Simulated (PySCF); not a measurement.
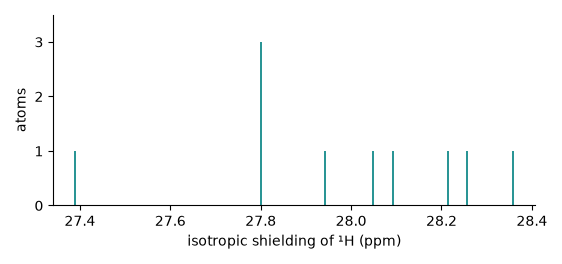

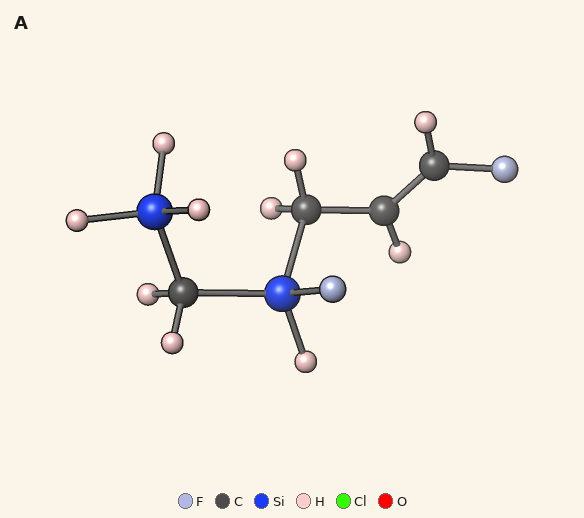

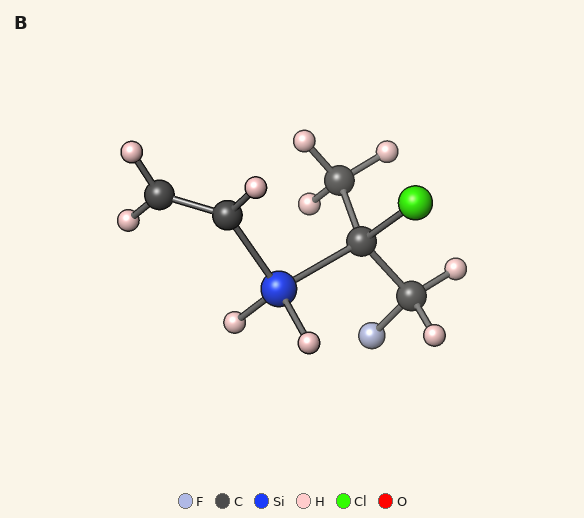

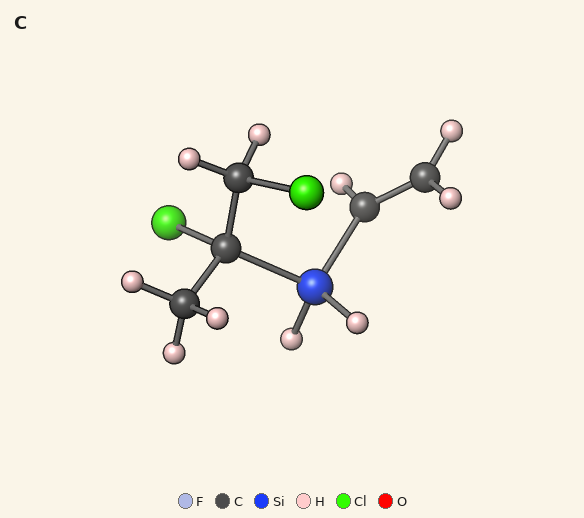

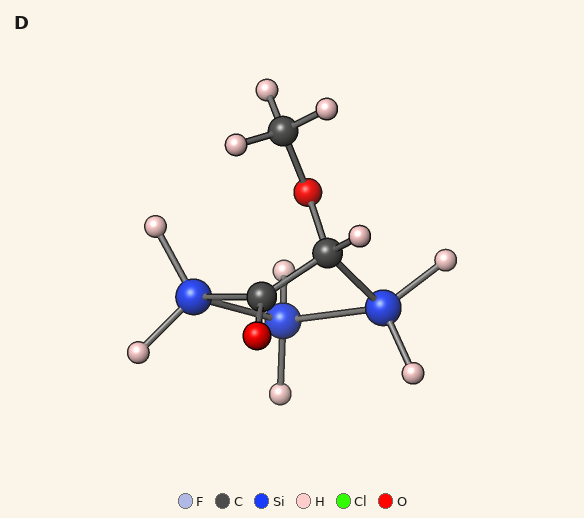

The sticks are computed shieldings of one of the molecules, for one fixed geometry (GFN2-xTB) with near-equal lines merged to their mean. Low shielding means a high chemical shift. Method: GIAO PBE0/pcSseg-1 NMR shielding, non-relativistic, gas phase (PySCF 2.14.0).

Match the spectrum to a structure.

D, `CO[C@@H]1[SiH2][SiH2][SiH2]C1=O`. Its 10 H atoms give lines at 27.39, 27.80 (3 atoms), 27.94, 28.05, 28.09, 28.22, 28.26, 28.36 ppm.

The geometry is semi-empirical. Around Si such bond lengths and angles can be off by a tenth of an ångström or more and by several degrees, and values that hang on the shape move with them.

Time and hardware: 4 timed runs behind this (PBE0/pcSseg-1 NMR shielding; inputs of 18 atoms) needed 31 to 41 s of wall time each, on one thread of Arm Neoverse V1 or Arm Neoverse V2. The hosts were shared, so the times are rough.
